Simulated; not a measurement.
System: CH₇OSbSi.

```yaml
atoms:
  - { symbol: C, position_ang: [-2.0613, -1.7440, 0.2855] }
  - { symbol: O, position_ang: [-0.9613, 0.7708, -0.7951] }
  - { symbol: Sb, position_ang: [-0.6134, 0.7190, 2.5912] }
  - { symbol: Si, position_ang: [-1.8993, 0.1200, 0.4341] }
  - { symbol: H, position_ang: [-1.0745, -2.2336, 0.3030] }
  - { symbol: H, position_ang: [-2.5625, -2.0250, -0.6563] }
  - { symbol: H, position_ang: [-2.6613, -2.1507, 1.1164] }
  - { symbol: H, position_ang: [-3.2740, 0.7231, 0.4029] }
  - { symbol: H, position_ang: [-1.3887, 0.8653, -1.6547] }
  - { symbol: H, position_ang: [-1.3107, 2.2878, 2.6045] }
  - { symbol: H, position_ang: [-1.9192, 0.1075, 3.5295] }
```

Geometry: r2SCAN-D4/def2-SVP; core potentials replace the inner electrons of Sb.

Method: isolated molecule in a Gaussian basis; Kohn-Sham density functional theory, functional PBE0.

> What will maps of the electron density and electron localisation function show?

Si–O (1.68 Å): ρ is about 1.1 e/Å³ halfway; the ELF peaks at about 0.85 between the atoms (a polar covalent bond).
C–Si (1.88 Å): the density is about 0.96 e/Å³ at the midpoint; the ELF peaks at about 0.95 between the atoms; a covalent bond.
C–H (1.10 Å): ρ at the midpoint is about 1.9 e/Å³; the ELF climbs to about 1 towards the hydrogen, as it does in any bond to H: an ordinary covalent bond to hydrogen.

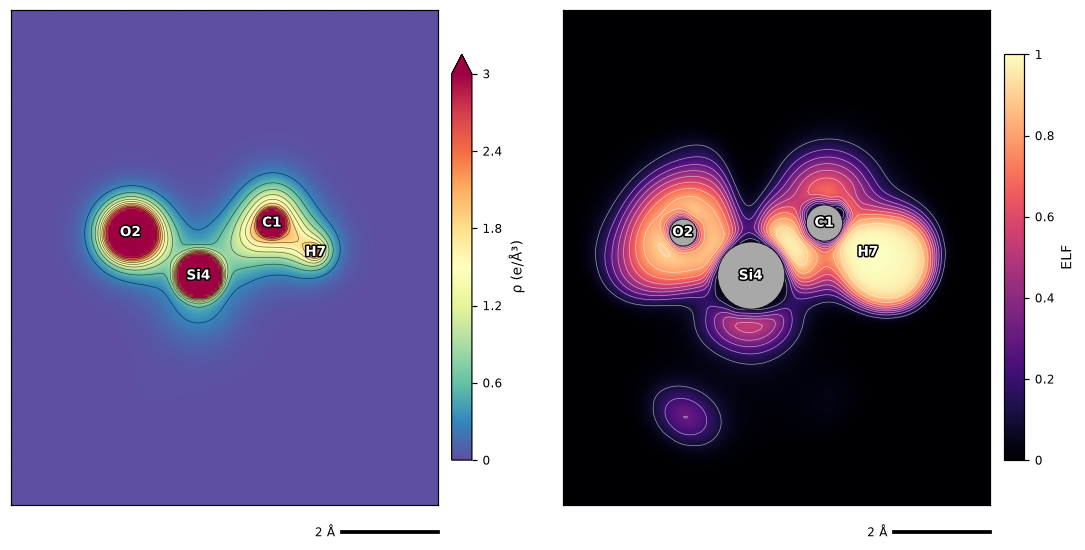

Computed electron density and electron localisation function on the plane of atoms C1, Si4 and O2, in this order. Grey discs cover the atomic cores in the ELF map. 

Run time: the run behind this (11 atoms in its input) took 9.9 s (wall time) on 2 threads of Arm Neoverse V1. The command was `dft run input.yaml --threads 2 --pin off --max-ram 4350MiB --events-out events.jsonl --progress --plain --runs-dir runs`. The host was shared, and the program was a development build.
